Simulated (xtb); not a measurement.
**SnB₉H₉ (charge −2): geometry relaxation (part 5 of 5)**

Continued. System: SnB₉H₉, charge −2. Method: GFN2-xTB (xtb 6.7.1 later snapshot). 

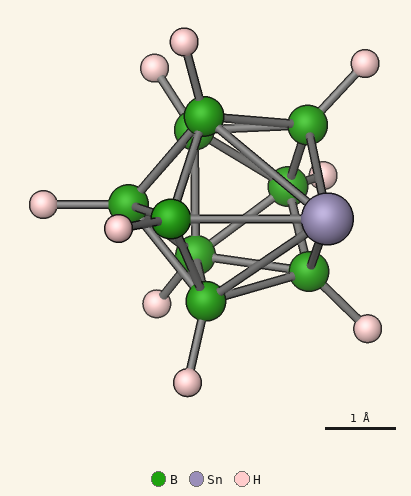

The geometry at step 10 of the log (ball-and-stick view, seen at a tilt).

Trajectory as extended XYZ, continued
```
19
Properties=species:S:1:pos:R:3 step=7 energy=-490.89804
B     0.1461    0.6974   -1.1584
Sn   -0.3782    1.3115    2.0760
B     1.2822    0.8617    0.2424
B     1.0297   -0.7107   -0.5406
B    -0.7609   -0.7901   -0.8150
B     0.9175   -0.6073    1.2350
B    -0.0752    1.9489   -0.0652
B    -1.1965   -0.6972    0.9113
B     0.0125   -1.7283    0.3814
B    -1.3678    0.7485   -0.1646
H     0.3094    1.0454   -2.3226
H     2.4002    1.3368    0.2748
H     1.9589   -1.1717   -1.1916
H    -1.4116   -1.3157   -1.7106
H     1.6786   -1.0203    2.0806
H    -0.0659    3.0973   -0.4414
H    -2.1380   -1.1844    1.4946
H     0.0521   -2.9496    0.4736
H    -2.4791    1.1265   -0.4757
19
Properties=species:S:1:pos:R:3 step=8 energy=-490.89820
B     0.1471    0.6980   -1.1594
Sn   -0.3764    1.3123    2.0767
B     1.2815    0.8627    0.2415
B     1.0298   -0.7112   -0.5398
B    -0.7610   -0.7897   -0.8148
B     0.9135   -0.6078    1.2358
B    -0.0767    1.9493   -0.0655
B    -1.1924   -0.6968    0.9116
B     0.0132   -1.7305    0.3798
B    -1.3664    0.7480   -0.1647
H     0.3104    1.0466   -2.3233
H     2.4002    1.3356    0.2744
H     1.9599   -1.1711   -1.1903
H    -1.4139   -1.3149   -1.7100
H     1.6735   -1.0210    2.0825
H    -0.0683    3.0974   -0.4427
H    -2.1337   -1.1832    1.4968
H     0.0523   -2.9510    0.4711
H    -2.4782    1.1261   -0.4757
19
Properties=species:S:1:pos:R:3 step=9 energy=-490.89829
B     0.1471    0.6984   -1.1595
Sn   -0.3767    1.3137    2.0759
B     1.2815    0.8627    0.2409
B     1.0296   -0.7115   -0.5392
B    -0.7615   -0.7887   -0.8146
B     0.9110   -0.6077    1.2365
B    -0.0761    1.9493   -0.0661
B    -1.1905   -0.6968    0.9127
B     0.0134   -1.7311    0.3787
B    -1.3660    0.7487   -0.1648
H     0.3107    1.0472   -2.3236
H     2.4005    1.3343    0.2739
H     1.9607   -1.1705   -1.1900
H    -1.4133   -1.3146   -1.7093
H     1.6711   -1.0218    2.0828
H    -0.0683    3.0981   -0.4429
H    -2.1318   -1.1832    1.4983
H     0.0521   -2.9517    0.4696
H    -2.4792    1.1238   -0.4752
19
Properties=species:S:1:pos:R:3 step=10 energy=-490.89833
B     0.1465    0.6980   -1.1597
Sn   -0.3767    1.3136    2.0754
B     1.2808    0.8627    0.2403
B     1.0300   -0.7115   -0.5391
B    -0.7621   -0.7882   -0.8147
B     0.9091   -0.6078    1.2369
B    -0.0758    1.9492   -0.0673
B    -1.1885   -0.6976    0.9139
B     0.0140   -1.7317    0.3772
B    -1.3662    0.7491   -0.1656
H     0.3107    1.0464   -2.3242
H     2.3998    1.3340    0.2747
H     1.9620   -1.1696   -1.1901
H    -1.4133   -1.3140   -1.7090
H     1.6684   -1.0215    2.0842
H    -0.0676    3.0985   -0.4435
H    -2.1296   -1.1840    1.5003
H     0.0522   -2.9524    0.4683
H    -2.4795    1.1255   -0.4743
19
Properties=species:S:1:pos:R:3 step=11 energy=-490.89835
B     0.1464    0.6979   -1.1597
Sn   -0.3775    1.3146    2.0756
B     1.2806    0.8630    0.2406
B     1.0303   -0.7110   -0.5388
B    -0.7625   -0.7878   -0.8145
B     0.9083   -0.6080    1.2373
B    -0.0756    1.9495   -0.0674
B    -1.1877   -0.6977    0.9148
B     0.0142   -1.7317    0.3764
B    -1.3660    0.7495   -0.1657
H     0.3106    1.0454   -2.3244
H     2.4000    1.3336    0.2743
H     1.9622   -1.1691   -1.1900
H    -1.4142   -1.3137   -1.7088
H     1.6675   -1.0222    2.0844
H    -0.0670    3.0987   -0.4435
H    -2.1284   -1.1848    1.5009
H     0.0523   -2.9523    0.4675
H    -2.4794    1.1248   -0.4750
19
Properties=species:S:1:pos:R:3 step=12 energy=-490.89835
B     0.1464    0.6979   -1.1597
Sn   -0.3775    1.3146    2.0756
B     1.2806    0.8630    0.2406
B     1.0303   -0.7110   -0.5388
B    -0.7625   -0.7878   -0.8145
B     0.9083   -0.6080    1.2373
B    -0.0756    1.9495   -0.0674
B    -1.1877   -0.6977    0.9148
B     0.0142   -1.7317    0.3764
B    -1.3660    0.7495   -0.1657
H     0.3106    1.0454   -2.3244
H     2.4000    1.3336    0.2743
H     1.9622   -1.1691   -1.1900
H    -1.4142   -1.3137   -1.7088
H     1.6675   -1.0222    2.0844
H    -0.0670    3.0987   -0.4435
H    -2.1284   -1.1848    1.5009
H     0.0523   -2.9523    0.4675
H    -2.4794    1.1248   -0.4750
```

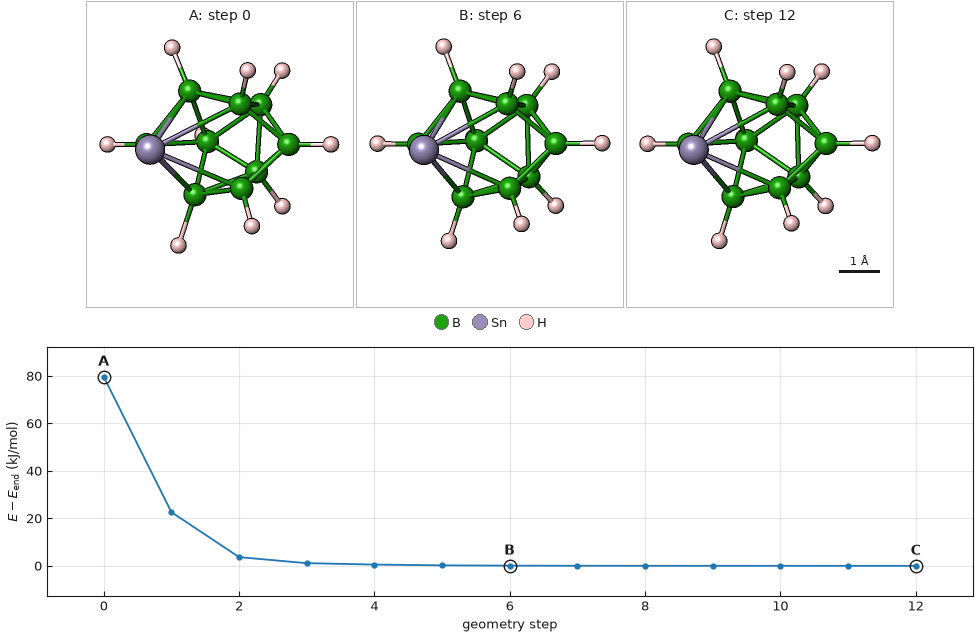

Frames of the relaxation (ball-and-stick view, seen at a tilt) above the curves, on which the letters mark them (steps are counted from 0).

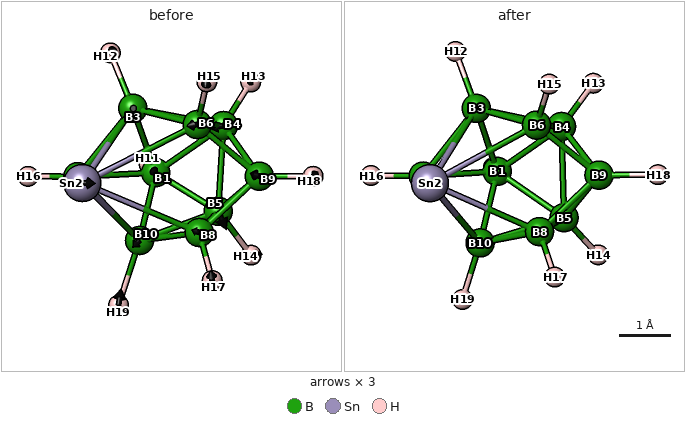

Before (left) and after (right) the relaxation, at one scale (ball-and-stick view, seen at a tilt). The black arrows give the displacements, magnified 3 times. After 12 geometry steps the energy has fallen by 79.7 kJ/mol. The largest moves after the best rigid fit, 0.14 Å, are those of B5 and H11. Largest moves by element: B 0.14 Å, H 0.14 Å, Sn 0.10 Å. Among the contacts that change: B10–H19 1.377 → 1.215 Å, B1–B5 1.618 → 1.776 Å, Sn2–B6 2.609 → 2.460 Å, Sn2–B8 2.593 → 2.460 Å. Among the angles that change: B8–B5–H14 117.4° → 127.1°, B1–B5–B9 120.5° → 111.4°, B4–B5–B10 112.8° → 104.1°. (Atoms are counted from 1 in the order of the input.)

This output came from the following input.

Input file (struc.xyz)
```
19
[closo-2-SnB9 (no H on Sn)]2-
B      0.119160     0.657050    -1.118680
Sn    -0.376260     1.411370     2.062970
B      1.280130     0.863410     0.280400
B      1.055420    -0.803870    -0.569990
B     -0.638810    -0.731440    -0.781030
B      0.925580    -0.672760     1.187280
B     -0.086080     2.000980    -0.087920
B     -1.202180    -0.749710     0.891080
B     -0.007250    -1.806070     0.404310
B     -1.313040     0.708050    -0.194160
H      0.362100     1.043110    -2.194580
H      2.375580     1.388040     0.218140
H      1.986430    -1.172040    -1.205300
H     -1.425000    -1.237900    -1.681000
H      1.716390    -1.019910     2.030300
H     -0.082760     3.101730    -0.461430
H     -2.193960    -1.187850     1.449500
H      0.016110    -2.926240     0.504310
H     -2.597280     1.132730    -0.450190
```

File detailed.inp
```
$opt
   engine=lbfgs
$end
```

Launch command:
```bash
xtb struc.xyz --gfn2 -o tight --input detailed.inp -c -2 -P 1 > out.txt
```

Key numbers

| quantity | value |
| --- | --- |
| outcome | converged |
| electrons treated | 42 |
| total energy | −18.040182 hartree |
| dispersion energy | −0.033201 hartree |
| basis functions | 55 |
| HOMO | 0.20 eV |
| LUMO | 2.98 eV |
| hardware | 1 thread of Arm Neoverse N1, 16 GiB of memory available, shared host |
| peak memory | 0.072 GiB |

Remarks

Settings noted for this run: method = gfn2-xtb; task = optimise; x = {"opt_engine": "lbfgs"}; opt_level = tight; partner = base.

Cost: the xtb run behind this (19 atoms in its input) took 0.3 s of wall time on one thread of Arm Neoverse N1. The machine was shared with other jobs.
